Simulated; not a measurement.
## LaLuN2 (built on the sites of a database entry of LaN): a soft mode frozen in

Wanted: the energy along a soft mode of LaLuN2 (built on the sites of a database entry of LaN) and the structure at the end.

Method: DFT PBEsol, scalar-relativistic, plane waves, PAW.

The structure was built from a prototype and need not be the compound's stable phase.

**1. Set-up**

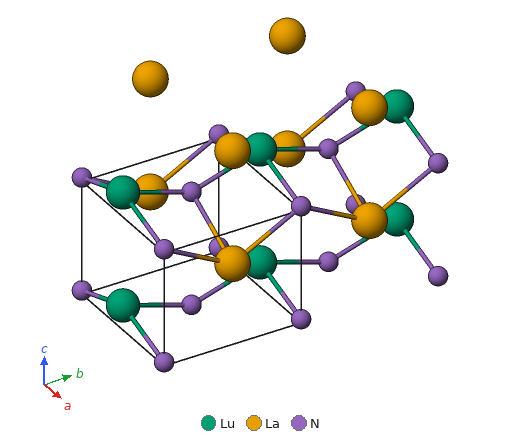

The cell as given, from a free direction (lutetium teal, lanthanum orange, nitrogen purple). 1×2×2 cells are drawn. Bonds to atoms that aren't drawn are left out. Some periodic images of atoms are drawn too.

**2. Response at finite wavevector**

The cell comes from relaxations at this level that are not shown. Stability and thermal properties need the whole zone. Linear response on a 2×2×2 q mesh gives force constants as far as a supercell of that size would, and the tensors from the zone-centre run are typed in so that the long-range dipole term is interpolated apart.

input.yaml reads:

```yaml
crystal:
  lattice:
    - [4.2711669092, 0.0, 0.0]
    - [0.0, 4.2711669092, 0.0]
    - [0.0, 0.0, 3.5439062354]
  atoms:
    - { symbol: Lu, position: [0.5, 0.0, 0.2184019494] }
    - { symbol: La, position: [0.0, 0.5, 0.715326591] }
    - { symbol: "N", position: [0.5, 0.5, 0.0331357298] }
    - { symbol: "N", position: [0.0, 0.0, 0.0331357298] }
kpoints:
  mp_grid: { grid: [8, 8, 8] }
hamiltonian:
  xc: pbesol
scf:
  occupations: { method: fixed }
output:
  eigenvalues: true
phonons:
  method: dfpt
  qmesh: [2, 2, 2]
  temperatures: { t_max: 1000, t_step: 50 }
  qpath:
    path:
      - [[0.0, 0.0, 0.0], [0.0, 0.5, 0.0], [0.5, 0.5, 0.0], [0.0, 0.0, 0.0], [0.0, 0.0, 0.5], [0.0, 0.5, 0.5], [0.5, 0.5, 0.5], [0.0, 0.0, 0.5]]
      - [[0.0, 0.5, 0.0], [0.0, 0.5, 0.5]]
      - [[0.5, 0.5, 0.0], [0.5, 0.5, 0.5]]
    npoints: 10
  non_analytic_term:
    high_frequency_dielectric_tensor: [[14.0193, 0.0, 0.0], [0.0, 14.0193, 0.0], [0.0, 0.0, 8.0407]]
    born_effective_charges:
      - { species: Lu, tensor: [[5.029, 0.0, 0.0], [0.0, 5.029, 0.0], [0.0, 0.0, 1.6252]] }
      - { species: La, tensor: [[4.2884, 0.0, 0.0], [0.0, 4.2884, 0.0], [0.0, 0.0, 2.9649]] }
      - { species: "N", tensor: [[-4.613, 0.0, 0.0], [0.0, -4.7044, 0.0], [0.0, 0.0, -2.295]] }
      - { species: "N", tensor: [[-4.7044, 0.0, 0.0], [0.0, -4.613, 0.0], [0.0, 0.0, -2.295]] }
    source: "zone-centre run at this cell"
```

Run with:

```console
$ dft run input.yaml --threads 8 --pin off --max-ram 14336MiB --backend cpu --events-out ev --progress --plain --runs-dir out
```

Numbers of over 12 decimals in the logs are rounded to 6 here.

What it wrote:

```text
Warning: phonons: the dynamical matrix that this run interpolates holds no multipole term above the dipole-dipole one, and a site of this crystal is no centre of inversion, so its interpolated transverse optical and acoustic branches and sound speeds can stay off near Gamma, and the density of states and the thermodynamics with them. What a run solves at a wave vector of phonons.qpoints, Gamma apart, where the deck admits one, is free of this, and under fd what a larger phonons.supercell samples
Engine: dft, x86_64-unknown-linux-gnu
Pseudopotentials: kind: paw
Pseudopotential: Lu, paw, valence charge 25, recommended cutoff 420 eV (normal), Lu.paw
Pseudopotential: La, paw, valence charge 11, recommended cutoff 420 eV (normal), La.paw
Pseudopotential: N, paw, valence charge 5, recommended cutoff 420 eV (normal), N.paw
Functional definition: PBEsol
  exchange = pbesol_x
  correlation = pbesol_c
Crystal: 4 atoms, lattice volume = 64.651 Å³
Basis set: ecut = 420 eV, 1259 PW (Γ), exchange–correlation on 60×60×48 points (8 copies of the dense FFT grid, shifted against one another)
Bands: 28, of which v1, the nominal top of the filled ones, is band 23 counted from 1 (22 counted from 0)
Symmetry: 8 space group operations
k-points: 75 of 512 (time reversal used)
Non-local potential: Lu, projectors of the file, l = 0: 3, l = 1: 2, l = 2: 2, l = 3: 3
Non-local potential: La, projectors of the file, l = 0: 3, l = 1: 2, l = 2: 2, l = 3: 3
Non-local potential: N, projectors of the file, l = 0: 2, l = 1: 2, l = 2: 1
PAW form: soft (Blöchl's): semilocal exchange-correlation on the pseudo side does not see the compensation charge
PAW frozen core: Lu, regenerated for the run's functional, and the local potential with it (the file was generated under x = pbe(κ = 0.804, μ = 0.219515), c = pbe(β = 0.066725))
PAW frozen core: La, regenerated for the run's functional, and the local potential with it (the file was generated under x = pbe(κ = 0.804, μ = 0.219515), c = pbe(β = 0.066725))
PAW frozen core: N, regenerated for the run's functional, and the local potential with it (the file was generated under x = pbe(κ = 0.804, μ = 0.219515), c = pbe(β = 0.066725))
PAW one-centre angular grid: Lu, 590 points (default); XC on 64 Gauss nodes
PAW one-centre angular grid: La, 590 points (default); XC on 64 Gauss nodes
PAW one-centre angular grid: N, 110 points (default); XC on 64 Gauss nodes
Initial density: superposition of atomic densities (neutral atoms: chi_scale 0, normalization atom), corrected by the library's trained network
Initial wavefunctions: pseudopotential atomic-orbital guess
Functional: x = pbesol(κ = 0.804, μ = 0.123457), c = pbesol(β = 0.046)
SCF iter   1: F=—  HF=-21534.873857 eV  |F-HF|=—  |Δ(HF+E_count)|=         —  Δρ=1.24e-2  dr2=1.02e-1  ethr=1.77e-3  ⟨swp⟩=5.4  Hψ=9000  notcnv=0  defer=143
preconditioner: auto → Resta (q_TF=auto, 2.578 Å⁻¹)  ε∞=7.5  [insulator: Δε(μ)=0.486 eV  Ē_g=11.720 eV  n_scr=18 (ndim 8)  ℏωp=29.9 eV  f_vac=0.000  ε∞_Penn≈7.5]
SCF iter   2: F=—  HF=-21534.851392 eV  |F-HF|=—  |Δ(HF+E_count)|=   2.25e-2  Δρ=3.92e-3  dr2=8.63e-3  ethr=2.21e-4  ⟨swp⟩=3.3  Hψ=4743  notcnv=0  defer=221
SCF iter   3: F=—  HF=-21534.850439 eV  |F-HF|=—  |Δ(HF+E_count)|=   9.52e-4  Δρ=2.21e-3  dr2=2.71e-3  ethr=1.88e-5  ⟨swp⟩=2.6  Hψ=2867  notcnv=0  defer=222
SCF iter   4: F=—  HF=-21534.850311 eV  |F-HF|=—  |Δ(HF+E_count)|=   1.28e-4  Δρ=6.88e-4  dr2=2.76e-4  ethr=5.90e-6  ⟨swp⟩=3.8  Hψ=3988  notcnv=0  defer=223
SCF iter   5: F=—  HF=-21534.850166 eV  |F-HF|=—  |Δ(HF+E_count)|=   1.45e-4  Δρ=3.29e-4  dr2=5.56e-5  ethr=6.01e-7  ⟨swp⟩=3.0  Hψ=5058  notcnv=0  defer=223
SCF iter   6: F=—  HF=-21534.850148 eV  |F-HF|=—  |Δ(HF+E_count)|=   1.85e-5  Δρ=1.19e-4  dr2=1.03e-5  ethr=1.21e-7  ⟨swp⟩=2.3  Hψ=4020  notcnv=0  defer=196
SCF iter   7: F=—  HF=-21534.850147 eV  |F-HF|=—  |Δ(HF+E_count)|=   4.60e-7  Δρ=2.74e-5  dr2=4.71e-7  ethr=2.23e-8  ⟨swp⟩=2.4  Hψ=3606  notcnv=0  defer=113
SCF iter   8: F=—  HF=-21534.850147 eV  |F-HF|=—  |Δ(HF+E_count)|=   4.72e-7  Δρ=8.27e-6  dr2=4.05e-8  ethr=1.02e-9  ⟨swp⟩=2.1  Hψ=3677  notcnv=0  defer=81
SCF iter   9: F=—  HF=-21534.850147 eV  |F-HF|=—  |Δ(HF+E_count)|=   6.37e-9  Δρ=1.50e-6  dr2=1.07e-9  ethr=8.81e-11  ⟨swp⟩=2.6  Hψ=4641  notcnv=0  defer=81
SCF iter  10: F=—  HF=-21534.850147 eV  |F-HF|=—  |Δ(HF+E_count)|=  4.37e-11  Δρ=3.68e-7  dr2=5.56e-11  ethr=2.32e-12  ⟨swp⟩=2.6  Hψ=3988  notcnv=0  defer=81
SCF iter  11: F=-21534.850147 eV  HF=-21534.850147 eV  |F-HF|=7.28e-12  |Δ(HF+E_count)|=  7.28e-12  Δρ=1.48e-7  dr2=8.97e-12  ethr=1.00e-12  ⟨swp⟩=16.8  Hψ=18008  notcnv=0
SCF 1 converged in 11 iterations: F = -21534.850147 eV  dr2 = 8.97e-12
  greatest PAW one-centre occupation: 0.998 electrons in one spin orbital (limit 2), on the Lu atom at site 0 (counted from 0), in its partial waves of l = 0
NSCF: frozen V_eff on 75 k-points
NSCF: frozen V_eff on 125 k-points
DFPT response loops at q = (0, 0, 0) (fractional): preconditioner auto → Resta (q_TF=auto, 2.578 Å⁻¹)  ε∞=10.3 (no band partly filled); β = 1.00, the filter's whole step (`scf.mixing.beta` (0.50) is not read by the response loops at its default; to damp them type it under 1.00, their step now; it binds the ground state too); Broyden in place of MSR1
NSCF: frozen V_eff on 250 k-points
DFPT response loops at q = (0, 0, -0.5) (fractional): mixed as the last ones told, above
NSCF: frozen V_eff on 250 k-points
DFPT response loops at q = (0, -0.5, 0) (fractional): mixed as the last ones told, above
NSCF: frozen V_eff on 250 k-points
DFPT response loops at q = (0, -0.5, -0.5) (fractional): mixed as the last ones told, above
NSCF: frozen V_eff on 250 k-points
DFPT response loops at q = (-0.5, -0.5, 0) (fractional): mixed as the last ones told, above
NSCF: frozen V_eff on 250 k-points
DFPT response loops at q = (-0.5, -0.5, -0.5) (fractional): mixed as the last ones told, above
SCF converged after 11 iterations
Free energy (F): -21534.850147 eV
Harris-Foulkes:  -21534.850147 eV  (|F-HF|=7.28e-12)
Internal energy: -21534.850147 eV  (E = F + TS)
E sigma→0 (E₀):  -21534.850147 eV
Fermi energy:    13.669528 eV
--- Per-component energies (eV) ---
  E_band       = 91.730294
  E_kinetic    = 876.174450
  E_local      = -7768.095885  (includes V_loc(G=0)·N_el)
  E_nonlocal   = 770.902599
  E_hartree    = 3264.197953
  E_xc         = -477.343892
  E_vxc        = -561.358474  (∫ρ·V_xc dr)
  E_paw        = -12828.979486  (= ΣΔE_a)
  E_vpaw       = 245.711501  (= ΣTr[D̂ρ^β])
  E_aug_tail   = 0.000200  (compensation charges beyond the density's cutoff)
  E_ewald      = -5373.123960
  E_core_change = 1.417875  (= ΣΔE_core)
  E_smearing   = -0.000000  (= −TS)
  E_closure    = -0.000000  (closes the sum)
  Σ components = -21534.850147   (vs F -21534.850147, Δ=0.00e0)
--- Band table (eV; the first three rows and the last of 75) ---
  k-point 0: bands = [... 19 lower, 11.9860, 12.5523, 13.5394, 13.5394, 14.2300, 15.4067, 16.8628, 17.1509, ... 1 higher]
  k-point 1: bands = [... 19 lower, 11.8398, 12.1824, 13.3676, 13.3676, 14.5221, 15.5295, 17.0587, 17.3676, ... 1 higher]
  k-point 2: bands = [... 19 lower, 11.4834, 11.4834, 13.0345, 13.0345, 15.4685, 15.8658, 17.6067, 17.6667, ... 1 higher]
  k-point 74: bands = [... 19 lower, 11.9674, 12.0329, 12.0501, 12.7120, 14.6923, 17.1191, 17.1191, 17.5205, ... 1 higher]
--- Phonons (Γ-DFPT): 7 representative perturbations + reference (Σ response iterations 24) ---
  ASR residual: 5.475e-5 → 0.000e0 eV/Å²; symmetrization residual: 1.010e-6 eV/Å²
  ASR residual per site (eV/Å²): 5.48e-5 2.76e-5 2.59e-5 2.59e-5
  Γ frequencies (cm⁻¹): 0.00 0.00 0.00 146.07 159.76 159.76 195.18 322.06 322.06 346.92 494.83 494.83
--- Phonons (arbitrary-q DFPT): 6 irreducible q on the 2×2×2 mesh ---
  q = [0.0000, 0.0000, 0.0000] (star 1, of the zone-centre solve; hermiticity 1.95e-7, symmetrization 1.93e-12): -0.00 -0.00 0.00 146.07 159.76 159.76 195.18 322.06 322.06 346.92 494.83 494.83
  q = [0.0000, 0.0000, -0.5000] (star 1, 7 solved perturbations in 775 linear systems a pass and spin channel, the states on 125 of 512 k-point pairs; hermiticity 4.69e-4, symmetrization 4.25e-5): 57.68 57.68 97.19 123.69 123.69 187.26 318.70 347.47 347.47 477.88 495.98 495.98
  q = [0.0000, -0.5000, 0.0000] (star 2, 12 solved perturbations on 125 of 512 k-point pairs; hermiticity 1.33e-7, symmetrization 1.25e-13): 24.42 39.80 116.27 128.14 151.01 154.64 243.89 280.35 397.75 450.14 526.73 587.24
  q = [0.0000, -0.5000, -0.5000] (star 2, 12 solved perturbations on 125 of 512 k-point pairs; hermiticity 3.24e-4, symmetrization 2.92e-5): 84.41 93.10 106.48 112.62 174.65 186.96 340.96 371.00 418.02 445.55 469.13 569.69
  q = [-0.5000, -0.5000, 0.0000] (star 1, 7 solved perturbations in 775 linear systems a pass and spin channel, the states on 125 of 512 k-point pairs; hermiticity 1.82e-7, symmetrization 4.47e-12): -81.83 -81.83 105.02 118.45 195.41 195.41 233.04 233.04 341.62 415.93 585.65 627.93
  q = [-0.5000, -0.5000, -0.5000] (star 1, 7 solved perturbations in 775 linear systems a pass and spin channel, the states on 125 of 512 k-point pairs; hermiticity 2.62e-4, symmetrization 2.58e-5): 127.53 127.53 148.47 162.88 162.88 180.76 277.90 277.90 318.21 408.08 536.03 628.24
  sum rule: each row above includes the acoustic sum rule's correction from the zone centre's row sums; it moved no ω² by more than (0.71 cm⁻¹)²
  mesh force constants: q→R imaginary residual 0.00e0; ASR residual 5.475e-5 → 0.000e0 eV/Å²; symmetrization residual 1.066e-14 eV/Å²
  interpolated dispersion: 94 rows × 12 modes
  density of states and harmonic sums: on the 16×16×18 q-mesh, interpolated from the force constants of a 2×2×2 supercell (with the dipole–dipole term of supplied tensors)
  largest difference from the sums on the solved wave vectors: F 4.84e-2 eV, S 7.15e-5 and C_V 2.25e-5 eV/K
  zero-point energy: 0.197576 eV/cell   skipped modes (ω ≤ 0): 179, of them read as no rigid motion or as one in doubt: 176 (3.598e-1 modes/cell left out, lowest -81.83 cm⁻¹)   left out of the sums: 3.00e-2 of the cell's modes: C_V's classical limit lies that fraction below 3 k_B per atom; for a crystal, a wire or a layer, F and S can be off by more, and a phonons.interpolated_qmesh denser along its periods is the remedy for the sampling
```

It took 2.6 min on 8 threads of Intel Xeon Platinum 8259CL at 2.50GHz (Skylake/Cascade Lake), shared host; peak memory 1.2 GiB.

In the SCF lines HF is the Harris–Foulkes energy and dr2 the Hartree energy of the density residual, in eV; the loop may stop once dr2 is under the threshold and the program's other checks hold. Hψ counts applications of the Hamiltonian.

Numbers from this step:

```yaml
gap_on_the_k_mesh: 0.5605 eV
volume_per_atom: 16.16 Å³
sum_rule_residual_before_enforcement: 5.48e-5 eV/Å²
lowest_frequency_on_the_path: -81.83 cm⁻¹
point_group: 4mm
highest_frequency_on_the_path_or_at_a_solved_wavevector: 628.2 cm⁻¹
highest_optical_mode_at_the_zone_centre_no_lo_to_term: 494.8 cm⁻¹
lowest_optical_zone_centre_mode: 146.1 cm⁻¹
lowest_mode_on_the_q_mesh_acoustic_modes_at_gamma_apart: -81.83 cm⁻¹
```

Frequencies (cm⁻¹) solved at each irreducible wavevector; negative means imaginary. Frequencies by wavevector, by row:

```csv
q in reciprocal lattice units,star,mode 1,mode 2,mode 3,mode 4,mode 10,mode 11,mode 12
0 0 0,1,0,0,0,146.1,346.9,494.8,494.8
0 0 -0.5,1,57.7,57.7,97.2,123.7,477.9,496,496
0 -0.5 0,2,24.4,39.8,116.3,128.1,450.1,526.7,587.2
0 -0.5 -0.5,2,84.4,93.1,106.5,112.6,445.6,469.1,569.7
-0.5 -0.5 0,1,-81.8,-81.8,105,118.5,415.9,585.6,627.9
-0.5 -0.5 -0.5,1,127.5,127.5,148.5,162.9,408.1,536,628.2
```

Interpolated from a 2×2×2 q mesh, rough between the solved points, with the LO-TO term (at Γ the limit along the path; where Γ stands inside the path, tables give the limit on arrival). Phonon branches along the path, in cm⁻¹:

| point | branch 1 | branch 2 | branch 3 | branch 4 | branch 9 | branch 10 | branch 11 | branch 12 |
| --- | --- | --- | --- | --- | --- | --- | --- | --- |
| Γ | 0 | 0 | 0 | 146 | 347 | 479 | 495 | 550 |
| X | 24 | 40 | 116 | 128 | 398 | 450 | 527 | 587 |
| M | -82 | -82 | 105 | 118 | 342 | 416 | 586 | 628 |
| Γ | 0 | 0 | 0 | 146 | 347 | 479 | 495 | 550 |
| Z | 58 | 58 | 97 | 124 | 348 | 478 | 496 | 496 |
| R | 84 | 93 | 106 | 113 | 418 | 446 | 469 | 570 |
| A | 128 | 128 | 148 | 163 | 318 | 408 | 536 | 628 |
| Z | 58 | 58 | 97 | 124 | 348 | 478 | 496 | 496 |
| jump to X | 24 | 40 | 116 | 128 | 398 | 450 | 527 | 587 |
| R | 84 | 93 | 106 | 113 | 418 | 446 | 469 | 570 |
| jump to M | -82 | -82 | 105 | 118 | 342 | 416 | 586 | 628 |
| A | 128 | 128 | 148 | 163 | 318 | 408 | 536 | 628 |

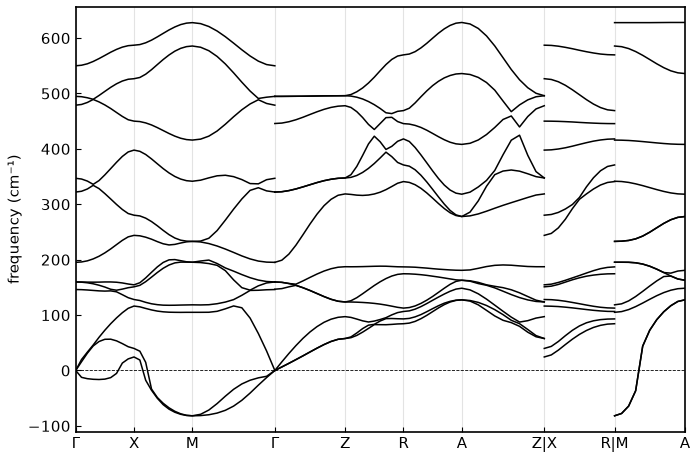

Phonon branches along the path.

Symmetry leaves 6 wavevectors to solve. The lowest mode among them, the acoustic zeros apart, lies at q = (-0.5, -0.5, 0) and is imaginary, 81.8i cm⁻¹, so the energy falls along it.

**3. The mode frozen in, largest atomic shift 0 Å**

The mode followed lies at q = (-0.5, -0.5, 0) with frequency 81.8i cm⁻¹ and is 2-fold degenerate, the softest among the wavevectors solved. At small amplitude the distorted cell has space group no. 35 by a symmetry search on the positions. The undistorted cell that holds it gives the zero of energy on the same k mesh.

System of this step: LaLuN2 (built on the sites of a database entry of LaN). Symmetry: P4mm, No. 99, tetragonal system. Conventional cell: a = 4.271 Å, b = 4.271 Å, c = 3.544 Å, α = 90.00°, β = 90.00°, γ = 90.00°. Lu has 4 N at 2.23 Å nearest. Nearest to La lie 4 N at 2.41 Å. N has 2 Lu at 2.23 Å and 2 La at 2.41 Å nearest. Farther neighbours and most contacts between anions are not listed.

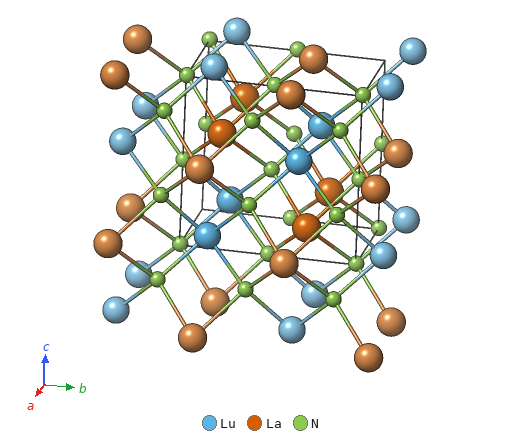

The cell of this step (lutetium blue, lanthanum orange, nitrogen green). 2×1×1 cells are drawn. Some periodic images of atoms are drawn too.

input.yaml reads:

```yaml
crystal:
  lattice:
    - [0.0, 0.0, -3.5439062354]
    - [-4.2711669092, -4.2711669092, 0.0]
    - [-4.2711669092, 4.2711669092, 0.0]
  atoms:
    - { symbol: Lu, position: [0.7815980506, 0.25, 0.25] }
    - { symbol: Lu, position: [0.7815980506, 0.75, 0.75] }
    - { symbol: La, position: [0.284673409, 0.75, 0.25] }
    - { symbol: La, position: [0.284673409, 0.25, 0.75] }
    - { symbol: "N", position: [0.9668642702, 0.0, 0.5] }
    - { symbol: "N", position: [0.9668642702, 0.5, 0.0] }
    - { symbol: "N", position: [0.9668642702, 0.0, 0.0] }
    - { symbol: "N", position: [0.9668642702, 0.5, 0.5] }
kpoints:
  mp_grid: { grid: [8, 6, 6] }
hamiltonian:
  xc: pbesol
scf:
  occupations: { method: gaussian, width: 0.02 }
output:
  forces: true
  stress: true
  eigenvalues: true
```

What it wrote:

```text
[...]
Crystal: 8 atoms, lattice volume = 129.302 Å³
Basis set: ecut = 420 eV, 2551 PW (Γ), exchange–correlation on 48×90×90 points (8 copies of the dense FFT grid, shifted against one another)
Bands: 56, of which v1, the nominal top of the filled ones, is band 46 counted from 1 (45 counted from 0)
Symmetry: 16 space group operations
[...]
k-points: 50 of 288 (time reversal used)
[...]
k-point 0: bands = [... 42 lower, 12.7426, 12.7426, 13.5397, 13.5397, 14.2300, 14.4856, 15.4068, 16.3042, ... 5 higher]
  k-point 1: bands = [... 42 lower, 12.5814, 12.9002, 12.9250, 13.6189, 14.5842, 14.6083, 15.7483, 16.0430, ... 5 higher]
  k-point 2: bands = [... 42 lower, 12.3018, 12.3172, 13.2639, 13.6868, 14.8421, 14.8634, 15.9432, 16.3295, ... 5 higher]
  k-point 49: bands = [... 42 lower, 11.8624, 11.8624, 12.7026, 12.7026, 16.5136, 16.5136, 16.6737, 16.6737, ... 5 higher]
[key lines of the parts left out:]
SCF converged after 9 iterations
Free energy (F): -43069.699911 eV
Fermi energy:    13.958874 eV
P = ⅓ Tr σ = -0.0060 GPa (-0.060 kbar)
```

It took 7 s on 8 threads; peak memory 0.82 GiB; 51 s of CPU time.

Numbers from this step:

```
pressure                         : -0.006020 GPa
gap on the k-mesh                : 0.5432 eV
energy from the undistorted cell : 0 meV/atom
```

At this level the gap is 0.54 eV on the k-mesh of the self-consistent run, which can miss the band edges.

**4. The mode frozen in, largest atomic shift 0.6 Å**

The atoms are moved along the unstable eigenvector, the largest shift by 0.6 Å, with the cell fixed.

input.yaml, the sections that differ from step 3:

```yaml
crystal:
  lattice:
    - [0.0, 0.0, -3.5439062354]
    - [-4.2711669092, -4.2711669092, 0.0]
    - [-4.2711669092, 4.2711669092, 0.0]
  atoms:
    - { symbol: Lu, position: [0.7815980506, 0.2713942747, 0.2713942747] }
    - { symbol: Lu, position: [0.7815980506, 0.7286057253, 0.7286057253] }
    - { symbol: La, position: [0.284673409, 0.7764869351, 0.2235130649] }
    - { symbol: La, position: [0.284673409, 0.2235130649, 0.7764869351] }
    - { symbol: "N", position: [0.9668642702, 0.0, 0.5] }
    - { symbol: "N", position: [0.9668642702, 0.5, 0.0] }
    - { symbol: "N", position: [0.7975595651, 0.0, 0.0] }
    - { symbol: "N", position: [1.1361689753, 0.5, 0.5] }
# kpoints, hamiltonian, scf, output: as in step 3
```

What it wrote:

```text
[...]
Crystal: 8 atoms, lattice volume = 129.302 Å³
Basis set: ecut = 420 eV, 2551 PW (Γ), exchange–correlation on 48×90×90 points (8 copies of the dense FFT grid, shifted against one another)
Bands: 56, of which v1, the nominal top of the filled ones, is band 46 counted from 1 (45 counted from 0)
Symmetry: 4 space group operations
[...]
k-points: 65 of 288 (time reversal used)
[...]
k-point 0: bands = [... 42 lower, 12.7654, 12.9343, 13.1523, 13.3286, 14.4341, 15.3035, 15.5759, 15.9663, ... 4 higher]
  k-point 1: bands = [... 42 lower, 12.6460, 12.7868, 13.0101, 13.3540, 14.7478, 15.1666, 15.8796, 15.9407, ... 4 higher]
  k-point 2: bands = [... 42 lower, 12.3396, 12.5157, 12.9731, 13.4591, 15.0157, 15.1031, 15.9455, 16.1112, ... 4 higher]
  k-point 64: bands = [... 42 lower, 11.9557, 12.2104, 12.7273, 12.8159, 15.3829, 16.5545, 16.6254, 16.7216, ... 4 higher]
[key lines of the parts left out:]
SCF converged after 10 iterations
Free energy (F): -43070.036873 eV
Fermi energy:    13.917047 eV
P = ⅓ Tr σ = -1.4002 GPa (-14.002 kbar)
```

Elapsed: 9.2 s, on 8 threads; peak memory 0.88 GiB; 68 s of CPU time.

This step gave:

* pressure: -1.400 GPa
* gap on the k-mesh: 0.7519 eV
* energy from the undistorted cell: -42.12 meV/atom

The energy, extrapolated to zero smearing, is -42.12 meV/atom against the undistorted cell.

The run ends at a pressure of -1.40 GPa, with forces up to 0.85 eV/Å.

(Part 1 of 3 ends here.)

[Logs are printed without paths, hosts, clocks, repeated set-up lines and the standing remarks that a program may print on its own settings, such as how far it seeks lower states.]

[Hosts, paths, dates, database ids (printed as entryN), source tags and the programs' standing remarks are cut or masked in the printed files.]
